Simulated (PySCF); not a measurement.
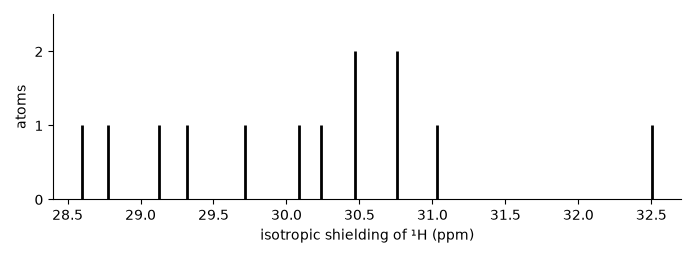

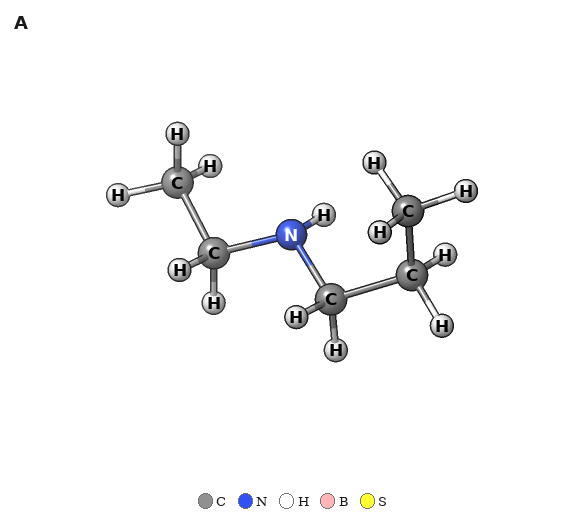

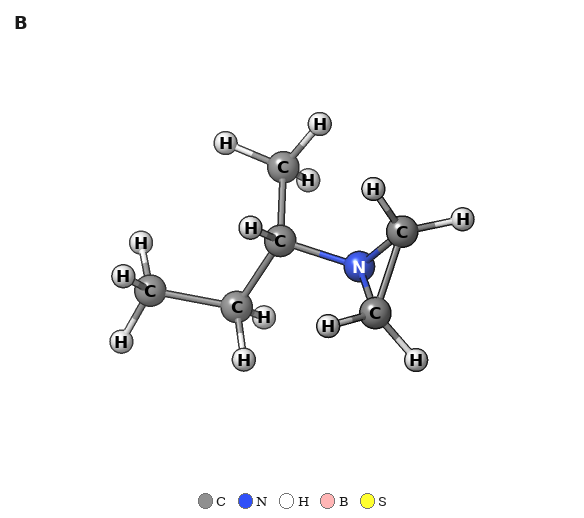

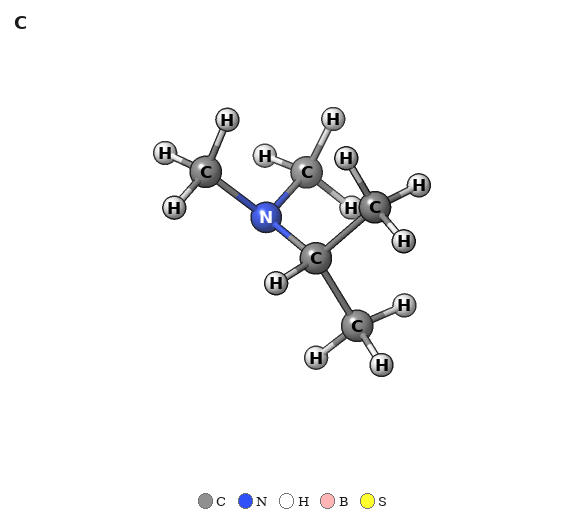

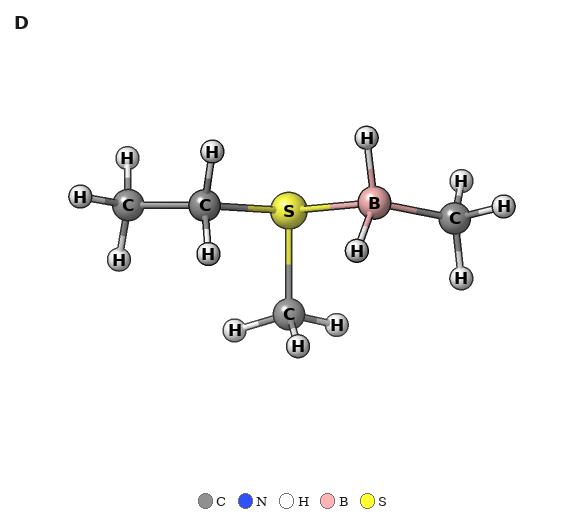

The sticks are computed shieldings of one of the molecules, for one fixed geometry (GFN2-xTB) with near-equal lines merged to their mean. Low shielding means a high chemical shift. Method: GIAO PBE0/pcSseg-1 NMR shielding, non-relativistic, gas phase (PySCF 2.14.0).

Which molecule gives this pattern?

A, `CCCNCC`. Its 13 H atoms give lines at 28.60, 28.78, 29.13, 29.32, 29.71, 30.09, 30.23, 30.47 (2 atoms), 30.76 (2 atoms), 31.03, 32.51 ppm.

The geometry is semi-empirical. Around B such bond lengths and angles can be off by a tenth of an ångström or more and by several degrees, and values that hang on the shape move with them.

Cost: 4 timed runs behind this (PBE0/pcSseg-1 NMR shielding; inputs of 19 to 20 atoms) needed 19 to 33 s of wall time each, on one thread (processor not recorded).
